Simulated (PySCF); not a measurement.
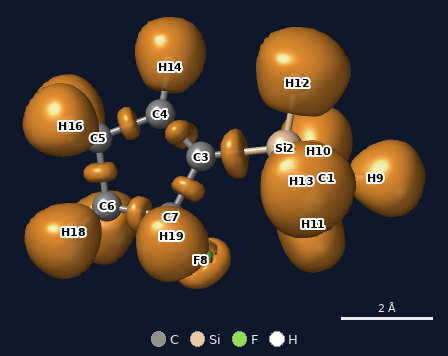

*C$_{6}$H$_{11}$FSi (SMILES C[SiH2]C1=CCC[C@H]1F). Isosurface of the electron localisation function at 0.85 (orange), seen across its widest extent. Only the valence region is drawn (cores and ρ < 0.01 e/Å³ removed).*

Geometry: GFN2-xTB.

These are results of PBE0/pcSseg-1, SCF density, gas phase, non-relativistic in PySCF 2.14.0, not measurements.

The calculation's input:

```
{"job": {"kind": "nmr", "xc": "PBE0", "basis": "pcSseg-1"}, "charge": 0, "multiplicity": 1}
C      2.764850    -0.769215     0.557150
Si     1.891364     0.590405    -0.435415
C      0.030030     0.318700    -0.368787
C     -0.783008    -0.092495    -1.335428
C     -2.216680    -0.199027    -0.913977
C     -2.149895    -0.039977     0.611761
C     -0.767818     0.567515     0.886292
F     -0.184368    -0.022632     1.996033
H      3.830984    -0.576211     0.633399
H      2.636947    -1.741713     0.088802
H      2.363663    -0.833244     1.564603
H      2.290381     0.552917    -1.848110
H      2.179694     1.914671     0.133257
H     -0.481241    -0.314804    -2.344756
H     -2.663991    -1.145900    -1.219498
H     -2.801211     0.604415    -1.370896
H     -2.186161    -1.015391     1.098152
H     -2.957458     0.571748     1.008108
H     -0.805885     1.639489     1.123366
```

Launched as:

```sh
OMP_NUM_THREADS=1 python probes_run.py task.json out
```

Q: Identify the bonds, lone pairs and shells in this picture.

A: The surface consists of five regions between bonded C–C atoms (shared pairs), two regions between bonded C–Si atoms (shared pairs), eleven regions around hydrogen nuclei and one region wrapped around F (its lone pairs, merged into a ring or cap).

Values along some short contacts:
C–C (1.33 Å): the ELF peaks at about 0.90 between the atoms; a short, multiple covalent bond. C–F (1.39 Å): the ELF peaks at about 0.85 between the atoms; a shared but strongly polarised pair.

The PBE0/pcSseg-1 NMR shielding run behind this (19 atoms in its input) took 83 s of wall time on one thread of Intel Xeon at 2.7 GHz, with a peak memory of 0.88 GiB. The host was shared with other jobs, which can slow a run.
